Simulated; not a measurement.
# TaNH6O3F2: nudged elastic band (part 1 of 2)

- system: TaNH6O3F2
- method: RHF/def2-SVP

The run did not end well. It belongs to a series of runs on one base structure; here: band between the two ends.

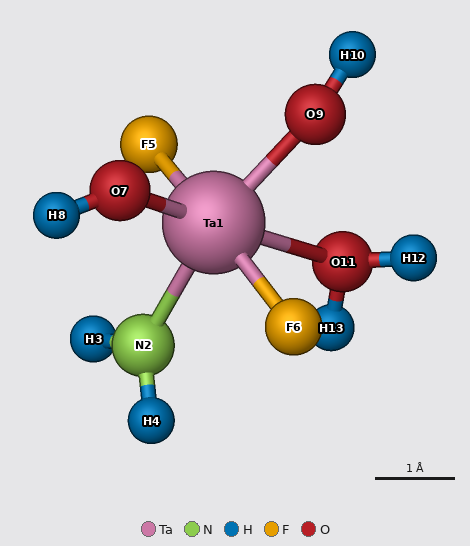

Figure 1. The starting structure (ball-and-stick view, seen at a tilt; atoms are numbered from 1 in the order of the input). Sticks mark near contacts. Bond lengths as drawn: F–Ta 1.91 Å, H–N 1.00 Å, H–O 0.94 to 0.95 Å, N–Ta 2.02 Å and O–Ta 1.88 to 2.37 Å.

### Input file
```yaml
crystal:
  periodic: [false, false, false]
  atoms:
    - { symbol: Ta, position_ang: [0.029098, -0.117198, 0.311052] }
    - { symbol: "N", position_ang: [1.964957, 0.463851, 0.298947] }
    - { symbol: H, position_ang: [2.471083, 0.761134, 1.112354] }
    - { symbol: H, position_ang: [2.537177, 0.522763, -0.523681] }
    - { symbol: F, position_ang: [0.215705, 0.0761, 2.19886] }
    - { symbol: F, position_ang: [0.346875, -0.650265, -1.497155] }
    - { symbol: O, position_ang: [-0.880038, 1.483325, -0.055787] }
    - { symbol: H, position_ang: [-0.691291, 2.386483, -0.249881] }
    - { symbol: O, position_ang: [-1.467814, -1.288175, 0.531098] }
    - { symbol: H, position_ang: [-1.995727, -1.870332, 1.046618] }
    - { symbol: O, position_ang: [1.06757, -2.219962, 0.652178] }
    - { symbol: H, position_ang: [0.693867, -2.956594, 0.186709] }
    - { symbol: H, position_ang: [2.000338, -2.192031, 0.482786] }
basis:
  gaussian: { orbitals: def2-SVP }
hamiltonian:
  xc: hf
neb:
  order_check: false
  images: 9
  f_tol: 0.03
  max_iterations: 60
  final_atoms:
    - { symbol: Ta, position_ang: [-0.10538835, -0.53566547, 0.49195332] }
    - { symbol: "N", position_ang: [2.18783238, 0.08161601, 0.37171238] }
    - { symbol: H, position_ang: [2.33443972, 0.98387359, 0.79511449] }
    - { symbol: H, position_ang: [2.50031912, 0.12801999, -0.58517937] }
    - { symbol: F, position_ang: [0.32612235, -0.30618491, 2.32972196] }
    - { symbol: F, position_ang: [0.12121331, -0.62747217, -1.42177879] }
    - { symbol: O, position_ang: [-0.37101916, 1.34923772, 0.24542897] }
    - { symbol: H, position_ang: [-0.54422734, 1.97555365, -0.43607208] }
    - { symbol: O, position_ang: [-1.90873386, -1.03663746, 0.64974809] }
    - { symbol: H, position_ang: [-2.50857219, -1.74022884, 0.82858845] }
    - { symbol: O, position_ang: [0.64143944, -2.31670213, 0.50731596] }
    - { symbol: H, position_ang: [0.85956181, -2.96541276, -0.14024166] }
    - { symbol: H, position_ang: [2.75881278, -0.59089823, 0.85778629] }
  initial_path:
    images:
      - { positions_ang: [[0.029098, -0.117198, 0.311052], [1.964957, 0.463851, 0.298947], [2.471083, 0.761134, 1.112354], [2.537177, 0.522763, -0.523681], [0.215705, 0.0761, 2.19886], [0.346875, -0.650265, -1.497155], [-0.880038, 1.483325, -0.055787], [-0.691291, 2.386483, -0.249881], [-1.467814, -1.288175, 0.531098], [-1.995727, -1.870332, 1.046618], [1.06757, -2.219962, 0.652178], [0.693867, -2.956594, 0.186709], [2.000338, -2.192031, 0.482786]] }
      - { positions_ang: [[0.02424709, -0.0995165, 0.2410004], [2.0745183, 0.37565507, 0.24894368], [2.58173545, 0.52146454, 1.06092553], [2.64180228, 0.51916508, -0.56297078], [0.15957766, 0.07538066, 2.13646212], [0.29242372, -0.54622887, -1.59078051], [-0.91143588, 1.52604785, -0.07817097], [-0.86235508, 2.27875164, -0.06168542], [-1.36857356, -1.38975935, 0.42855127], [-1.9256072, -1.85323479, 0.99148524], [0.99969421, -2.1385163, 0.77288354], [0.59239062, -2.89220986, 0.35536744], [1.99338238, -1.97790018, 0.55208646]] }
      - { positions_ang: [[0.01939618, -0.081835, 0.1709488], [2.18407961, 0.28745915, 0.19894036], [2.6923879, 0.28179508, 1.00949706], [2.74642756, 0.51556717, -0.60226056], [0.10345033, 0.07466133, 2.07406423], [0.23797244, -0.44219273, -1.68440603], [-0.94283376, 1.56877069, -0.10055493], [-1.03341917, 2.17102028, 0.12651017], [-1.26933311, -1.4913437, 0.32600454], [-1.85548739, -1.83613757, 0.93635248], [0.93181843, -2.05707061, 0.89358908], [0.49091424, -2.82782572, 0.52402587], [1.98642676, -1.76376936, 0.62138692]] }
      - { positions_ang: [[0.01454527, -0.0641535, 0.1008972], [2.29364091, 0.19926322, 0.14893704], [2.80304035, 0.04212562, 0.95806859], [2.85105283, 0.51196925, -0.64155034], [0.04732299, 0.07394199, 2.01166635], [0.18352116, -0.3381566, -1.77803154], [-0.97423165, 1.61149354, -0.1229389], [-1.20448325, 2.06328891, 0.31470575], [-1.17009267, -1.59292804, 0.22345782], [-1.78536759, -1.81904036, 0.88121972], [0.86394264, -1.97562491, 1.01429462], [0.38943786, -2.76344158, 0.69268431], [1.97947114, -1.54963854, 0.69068738]] }
      - { positions_ang: [[0.00969436, -0.04647201, 0.0308456], [2.40320221, 0.1110673, 0.09893372], [2.91369281, -0.19754384, 0.90664012], [2.95567811, 0.50837134, -0.68084012], [-0.00880435, 0.07322265, 1.94926847], [0.12906988, -0.23412047, -1.87165706], [-1.00562953, 1.65421638, -0.14532286], [-1.37554734, 1.95555755, 0.50290133], [-1.07085223, -1.69451239, 0.12091109], [-1.71524779, -1.80194314, 0.82608696], [0.79606686, -1.89417921, 1.13500016], [0.28796148, -2.69905745, 0.86134275], [1.97251552, -1.33550772, 0.75998784]] }
      - { positions_ang: [[0.00484345, -0.02879051, -0.03920599], [2.51276351, 0.02287137, 0.0489304], [3.02434526, -0.4372133, 0.85521165], [3.06030339, 0.50477342, -0.7201299], [-0.06493169, 0.07250332, 1.88687059], [0.07461859, -0.13008433, -1.96528257], [-1.03702741, 1.69693923, -0.16770683], [-1.54661142, 1.84782619, 0.69109692], [-0.97161178, -1.79609674, 0.01836436], [-1.64512799, -1.78484593, 0.7709542], [0.72819107, -1.81273352, 1.2557057], [0.18648511, -2.63467331, 1.03000119], [1.9655599, -1.1213769, 0.8292883]] }
      - { positions_ang: [[-0.01720291, -0.1301655, 0.06702587], [2.44777729, 0.0346203, 0.11348679], [2.88636415, -0.15299593, 0.84319221], [2.94830653, 0.42942273, -0.69313979], [0.01327912, -0.00323433, 1.97544086], [0.08393754, -0.2295619, -1.85658182], [-0.90382576, 1.62739893, -0.08507967], [-1.34613461, 1.87337168, 0.46566312], [-1.1590362, -1.64420488, 0.1446411], [-1.81781683, -1.77592251, 0.78248105], [0.71084075, -1.91352724, 1.10602775], [0.32110045, -2.7008212, 0.79595262], [2.12421048, -1.01528116, 0.8349879]] }
      - { positions_ang: [[-0.03924927, -0.23154049, 0.17325773], [2.38279106, 0.04636923, 0.17804319], [2.74838304, 0.13122145, 0.83117278], [2.83630968, 0.35407205, -0.66614969], [0.09148993, -0.07897197, 2.06401114], [0.09325648, -0.32903947, -1.74788106], [-0.77062411, 1.55785863, -0.00245251], [-1.14565779, 1.89891717, 0.24022932], [-1.34646062, -1.49231303, 0.27091785], [-1.99050567, -1.76699909, 0.7940079], [0.69349042, -2.01432096, 0.95634981], [0.45571579, -2.76696909, 0.56190405], [2.28286106, -0.90918543, 0.8406875]] }
      - { positions_ang: [[-0.06129563, -0.33291549, 0.27948959], [2.31780483, 0.05811816, 0.24259959], [2.61040194, 0.41543883, 0.81915335], [2.72431283, 0.27872136, -0.63915958], [0.16970073, -0.15470962, 2.15258141], [0.10257542, -0.42851703, -1.6391803], [-0.63742246, 1.48831833, 0.08017465], [-0.94518097, 1.92446267, 0.01479552], [-1.53388503, -1.34042117, 0.3971946], [-2.16319451, -1.75807568, 0.80553475], [0.67614009, -2.11511468, 0.80667186], [0.59033113, -2.83311698, 0.32785548], [2.44151163, -0.8030897, 0.84638709]] }
      - { positions_ang: [[-0.08334199, -0.43429048, 0.38572145], [2.25281861, 0.06986709, 0.30715598], [2.47242083, 0.69965621, 0.80713392], [2.61231597, 0.20337068, -0.61216948], [0.24791154, -0.23044726, 2.24115169], [0.11189436, -0.5279946, -1.53047955], [-0.50422081, 1.41877802, 0.16280181], [-0.74470416, 1.95000816, -0.21063828], [-1.72130945, -1.18852932, 0.52347134], [-2.33588335, -1.74915226, 0.8170616], [0.65878976, -2.2159084, 0.65699391], [0.72494647, -2.89926487, 0.09380691], [2.60016221, -0.69699397, 0.85208669]] }
      - { positions_ang: [[-0.10538835, -0.53566547, 0.49195332], [2.18783238, 0.08161601, 0.37171238], [2.33443972, 0.98387359, 0.79511449], [2.50031912, 0.12801999, -0.58517937], [0.32612235, -0.30618491, 2.32972196], [0.12121331, -0.62747217, -1.42177879], [-0.37101916, 1.34923772, 0.24542897], [-0.54422734, 1.97555365, -0.43607208], [-1.90873386, -1.03663746, 0.64974809], [-2.50857219, -1.74022884, 0.82858845], [0.64143944, -2.31670213, 0.50731596], [0.85956181, -2.96541276, -0.14024166], [2.75881278, -0.59089823, 0.85778629]] }
```

Run as:
```bash
dft run input.yaml --threads 4 --pin off --max-ram 5120MiB --backend cpu --events-out ev --progress --plain --runs-dir out
```

### Log
```
Engine: dft, aarch64-unknown-linux-gnu
Functional definition: HF
  exchange = exact_x
  correlation = 0
1533 factors; integrals over basis functions are off by at most 3.8e-4 eV
mean field evaluation 1: about -14621.7765 eV, gradient 7.3e1 eV
mean field evaluation 2: about -14621.9742 eV, gradient 7.4e1 eV
mean field evaluation 4: about -14631.4918 eV, gradient 4.8e0 eV
mean field evaluation 8: about -14631.5889 eV, gradient 6.5e-1 eV
mean field -14631.58985449 eV, -537.7010095046 hartree, gradient 2.5e-5 eV, S^2 0.000000; 0 other end points of the search recorded, 0 dependent functions left out
the calculation of the forces begins
reference -14631.58985449 eV, -537.7010095046 hartree; 34, 34 occupied and 112, 112 virtual orbitals, 1533 factors
1533 factors; integrals over basis functions are off by at most 8.6e-4 eV
mean field evaluation 16: about -14622.7004 eV, gradient 7.4e1 eV
mean field -14632.51406225 eV, -537.7349735134 hartree, gradient 7.6e-6 eV, S^2 0.000000; 0 other end points of the search recorded, 0 dependent functions left out
[... from here on the field's lines of each further geometry are left out, up to the last ...]
NEB iter   1: max|band force component| = 1.062e2 eV/Å  barrier→ = 20.5687 eV  barrier← = 21.4929 eV  Δτ_max = 0.2000 Å  (467 SCF iters)
NEB iter   2: max|band force component| = 2.194e1 eV/Å  barrier→ = 4.1013 eV  barrier← = 5.0255 eV  Δτ_max = 0.2000 Å  (375 SCF iters)
NEB iter   3: max|band force component| = 1.455e1 eV/Å  barrier→ = 1.8988 eV  barrier← = 2.8230 eV  Δτ_max = 0.2000 Å  (367 SCF iters)
NEB iter   4: max|band force component| = 7.183e0 eV/Å  barrier→ = 1.5959 eV  barrier← = 2.5201 eV  Δτ_max = 0.1998 Å  (364 SCF iters)
NEB iter   5: max|band force component| = 3.296e0 eV/Å  barrier→ = 1.3826 eV  barrier← = 2.3068 eV  Δτ_max = 0.2000 Å  (358 SCF iters)
NEB iter   6: max|band force component| = 2.837e0 eV/Å  barrier→ = 1.1037 eV  barrier← = 2.0279 eV  Δτ_max = 0.2000 Å  (358 SCF iters)
NEB iter   7: max|band force component| = 2.260e0 eV/Å  barrier→ = 1.2021 eV  barrier← = 2.1263 eV  Δτ_max = 0.2000 Å  (361 SCF iters)
NEB iter   8: max|band force component| = 2.644e0 eV/Å  barrier→ = 0.7821 eV  barrier← = 1.7063 eV  Δτ_max = 0.1018 Å  (363 SCF iters)
NEB iter   9: max|band force component| = 2.167e0 eV/Å  barrier→ = 0.4611 eV  barrier← = 1.3853 eV  Δτ_max = 0.1015 Å  (349 SCF iters)
NEB iter  10: max|band force component| = 1.923e0 eV/Å  barrier→ = 0.5236 eV  barrier← = 1.4478 eV  Δτ_max = 0.1002 Å  (348 SCF iters)
NEB iter  11: max|band force component| = 6.489e-1 eV/Å  barrier→ = 0.6077 eV  barrier← = 1.5320 eV  Δτ_max = 0.1988 Å  (348 SCF iters)
NEB iter  12: max|band force component| = 1.004e0 eV/Å  barrier→ = 0.5790 eV  barrier← = 1.5032 eV  Δτ_max = 0.1007 Å  (348 SCF iters)
NEB iter  13: max|band force component| = 6.650e-1 eV/Å  barrier→ = 0.4533 eV  barrier← = 1.3775 eV  Δτ_max = 0.1009 Å  (345 SCF iters)
NEB iter  14: max|band force component| = 5.004e-1 eV/Å  barrier→ = 0.3502 eV  barrier← = 1.2744 eV  CI = image 3  Δτ_max = 0.1014 Å  (346 SCF iters)
NEB iter  15: max|band force component| = 5.688e-1 eV/Å  barrier→ = 0.4412 eV  barrier← = 1.3654 eV  CI = image 3  Δτ_max = 0.1007 Å  (348 SCF iters)
NEB iter  16: max|band force component| = 6.138e-1 eV/Å  barrier→ = 0.4622 eV  barrier← = 1.3864 eV  CI = image 3  Δτ_max = 0.1007 Å  (349 SCF iters)
NEB iter  17: max|band force component| = 8.336e-1 eV/Å  barrier→ = 0.5527 eV  barrier← = 1.4769 eV  CI = image 3  Δτ_max = 0.1015 Å  (344 SCF iters)
NEB iter  18: max|band force component| = 6.313e-1 eV/Å  barrier→ = 0.5925 eV  barrier← = 1.5167 eV  CI = image 3  Δτ_max = 0.1971 Å  (346 SCF iters)
NEB iter  19: max|band force component| = 2.400e-1 eV/Å  barrier→ = 0.5894 eV  barrier← = 1.5136 eV  CI = image 3  Δτ_max = 0.1967 Å  (343 SCF iters)
NEB iter  20: max|band force component| = 3.793e-1 eV/Å  barrier→ = 0.5743 eV  barrier← = 1.4985 eV  CI = image 3  Δτ_max = 0.0999 Å  (350 SCF iters)
NEB iter  21: max|band force component| = 2.384e-1 eV/Å  barrier→ = 0.5609 eV  barrier← = 1.4851 eV  CI = image 3  Δτ_max = 0.1001 Å  (353 SCF iters)
NEB iter  22: max|band force component| = 2.687e-1 eV/Å  barrier→ = 0.5437 eV  barrier← = 1.4679 eV  CI = image 3  Δτ_max = 0.0506 Å  (348 SCF iters)
NEB iter  23: max|band force component| = 2.736e-1 eV/Å  barrier→ = 0.5366 eV  barrier← = 1.4608 eV  CI = image 3  Δτ_max = 0.0505 Å  (354 SCF iters)
NEB iter  24: max|band force component| = 4.784e-1 eV/Å  barrier→ = 0.5313 eV  barrier← = 1.4555 eV  CI = image 3  Δτ_max = 0.0252 Å  (349 SCF iters)
NEB iter  25: max|band force component| = 2.324e-1 eV/Å  barrier→ = 0.5291 eV  barrier← = 1.4533 eV  CI = image 3  Δτ_max = 0.0251 Å  (353 SCF iters)
NEB iter  26: max|band force component| = 1.127e-1 eV/Å  barrier→ = 0.5271 eV  barrier← = 1.4513 eV  CI = image 3  Δτ_max = 0.0498 Å  (352 SCF iters)
NEB iter  27: max|band force component| = 1.070e-1 eV/Å  barrier→ = 0.5249 eV  barrier← = 1.4491 eV  CI = image 3  Δτ_max = 0.0501 Å  (356 SCF iters)
NEB iter  28: max|band force component| = 2.025e-1 eV/Å  barrier→ = 0.5235 eV  barrier← = 1.4477 eV  CI = image 3  Δτ_max = 0.0252 Å  (355 SCF iters)
NEB iter  29: max|band force component| = 7.096e-2 eV/Å  barrier→ = 0.5222 eV  barrier← = 1.4464 eV  CI = image 3  Δτ_max = 0.0502 Å  (358 SCF iters)
NEB iter  30: max|band force component| = 1.781e-1 eV/Å  barrier→ = 0.5210 eV  barrier← = 1.4452 eV  CI = image 3  Δτ_max = 0.0251 Å  (353 SCF iters)
NEB iter  31: max|band force component| = 5.330e-2 eV/Å  barrier→ = 0.5199 eV  barrier← = 1.4441 eV  CI = image 3  Δτ_max = 0.0505 Å  (360 SCF iters)
NEB iter  32: max|band force component| = 1.793e-1 eV/Å  barrier→ = 0.5191 eV  barrier← = 1.4433 eV  CI = image 3  Δτ_max = 0.0251 Å  (352 SCF iters)
NEB iter  33: max|band force component| = 1.146e-1 eV/Å  barrier→ = 0.5184 eV  barrier← = 1.4426 eV  CI = image 3  Δτ_max = 0.0253 Å  (356 SCF iters)
NEB iter  34: max|band force component| = 6.867e-2 eV/Å  barrier→ = 0.5178 eV  barrier← = 1.4420 eV  CI = image 3  Δτ_max = 0.0251 Å  (357 SCF iters)
NEB iter  35: max|band force component| = 6.789e-2 eV/Å  barrier→ = 0.5174 eV  barrier← = 1.4416 eV  CI = image 3  Δτ_max = 0.0251 Å  (355 SCF iters)
NEB iter  36: max|band force component| = 4.931e-2 eV/Å  barrier→ = 0.5170 eV  barrier← = 1.4412 eV  CI = image 3  Δτ_max = 0.0252 Å  (354 SCF iters)
NEB iter  37: max|band force component| = 5.315e-2 eV/Å  barrier→ = 0.5167 eV  barrier← = 1.4409 eV  CI = image 3  Δτ_max = 0.0125 Å  (359 SCF iters)
NEB iter  38: max|band force component| = 3.304e-2 eV/Å  barrier→ = 0.5165 eV  barrier← = 1.4407 eV  CI = image 3  Δτ_max = 0.0126 Å  (359 SCF iters)
NEB iter  39: max|band force component| = 3.403e-2 eV/Å  barrier→ = 0.5163 eV  barrier← = 1.4405 eV  CI = image 3  Δτ_max = 0.0063 Å  (360 SCF iters)
NEB iter  40: max|band force component| = 3.319e-2 eV/Å  barrier→ = 0.5162 eV  barrier← = 1.4404 eV  CI = image 3  Δτ_max = 0.0063 Å  (363 SCF iters)
NEB iter  41: max|band force component| = 3.611e-2 eV/Å  barrier→ = 0.5160 eV  barrier← = 1.4403 eV  CI = image 3  Δτ_max = 0.0063 Å  (361 SCF iters)
NEB iter  42: max|band force component| = 3.603e-2 eV/Å  barrier→ = 0.5159 eV  barrier← = 1.4401 eV  CI = image 3  Δτ_max = 0.0063 Å  (361 SCF iters)
NEB iter  43: max|band force component| = 3.912e-2 eV/Å  barrier→ = 0.5158 eV  barrier← = 1.4400 eV  CI = image 3  Δτ_max = 0.0063 Å  (362 SCF iters)
NEB iter  44: max|band force component| = 4.098e-2 eV/Å  barrier→ = 0.5157 eV  barrier← = 1.4399 eV  CI = image 3  Δτ_max = 0.0063 Å  (362 SCF iters)
NEB iter  45: max|band force component| = 4.227e-2 eV/Å  barrier→ = 0.5156 eV  barrier← = 1.4399 eV  CI = image 3  Δτ_max = 0.0063 Å  (360 SCF iters)
NEB iter  46: max|band force component| = 4.352e-2 eV/Å  barrier→ = 0.5156 eV  barrier← = 1.4398 eV  CI = image 3  Δτ_max = 0.0063 Å  (359 SCF iters)
NEB iter  47: max|band force component| = 4.428e-2 eV/Å  barrier→ = 0.5155 eV  barrier← = 1.4398 eV  CI = image 3  Δτ_max = 0.0063 Å  (360 SCF iters)
NEB iter  48: max|band force component| = 4.597e-2 eV/Å  barrier→ = 0.5155 eV  barrier← = 1.4397 eV  CI = image 3  Δτ_max = 0.0063 Å  (360 SCF iters)
NEB iter  49: max|band force component| = 4.663e-2 eV/Å  barrier→ = 0.5155 eV  barrier← = 1.4397 eV  CI = image 3  Δτ_max = 0.0125 Å  (360 SCF iters)
NEB iter  50: max|band force component| = 4.730e-2 eV/Å  barrier→ = 0.5155 eV  barrier← = 1.4397 eV  CI = image 3  Δτ_max = 0.0251 Å  (361 SCF iters)
NEB iter  51: max|band force component| = 4.774e-2 eV/Å  barrier→ = 0.5155 eV  barrier← = 1.4397 eV  CI = image 3  Δτ_max = 0.0502 Å  (360 SCF iters)
NEB iter  52: max|band force component| = 4.614e-2 eV/Å  barrier→ = 0.5154 eV  barrier← = 1.4396 eV  CI = image 3  Δτ_max = 0.1006 Å  (359 SCF iters)
NEB iter  53: max|band force component| = 7.696e-2 eV/Å  barrier→ = 0.5154 eV  barrier← = 1.4396 eV  CI = image 3  Δτ_max = 0.0499 Å  (357 SCF iters)
NEB iter  54: max|band force component| = 7.314e-2 eV/Å  barrier→ = 0.5154 eV  barrier← = 1.4396 eV  CI = image 3  Δτ_max = 0.0501 Å  (359 SCF iters)
NEB iter  55: max|band force component| = 1.256e-1 eV/Å  barrier→ = 0.5154 eV  barrier← = 1.4396 eV  CI = image 3  Δτ_max = 0.0251 Å  (356 SCF iters)
NEB iter  56: max|band force component| = 1.004e-1 eV/Å  barrier→ = 0.5154 eV  barrier← = 1.4396 eV  CI = image 3  Δτ_max = 0.0250 Å  (357 SCF iters)
NEB iter  57: max|band force component| = 1.129e-1 eV/Å  barrier→ = 0.5154 eV  barrier← = 1.4396 eV  CI = image 3  Δτ_max = 0.0126 Å  (357 SCF iters)
NEB iter  58: max|band force component| = 9.058e-2 eV/Å  barrier→ = 0.5154 eV  barrier← = 1.4396 eV  CI = image 3  Δτ_max = 0.0125 Å  (358 SCF iters)
NEB iter  59: max|band force component| = 5.147e-2 eV/Å  barrier→ = 0.5154 eV  barrier← = 1.4396 eV  CI = image 3  Δτ_max = 0.0125 Å  (360 SCF iters)
the calculation of the forces begins
reference -14632.45399497 eV, -537.7327660815 hartree; 34, 34 occupied and 112, 112 virtual orbitals, 1533 factors
these checks for a lower state are left out or cut short: starts, cluster_reference, orbital_swaps, neighbouring_geometries, increment
1533 factors; integrals over basis functions are off by at most 1.1e-3 eV
mean field -14632.49034612 eV, -537.7341019617 hartree, gradient 1.7e-5 eV, S^2 0.000000; 0 other end points of the search recorded, 0 dependent functions left out
the calculation of the forces begins
reference -14632.49034612 eV, -537.7341019617 hartree; 34, 34 occupied and 112, 112 virtual orbitals, 1533 factors
NEB iter  60: max|band force component| = 3.090e-2 eV/Å  barrier→ = 0.5154 eV  barrier← = 1.4396 eV  CI = image 3  Δτ_max = 0.0250 Å  (363 SCF iters)
```

The run behind this (13 atoms in its input) lasted 14 min of wall time on 4 threads of Arm Neoverse V2, with a peak memory of 0.44 GiB. The host was shared, and the program was a development build.
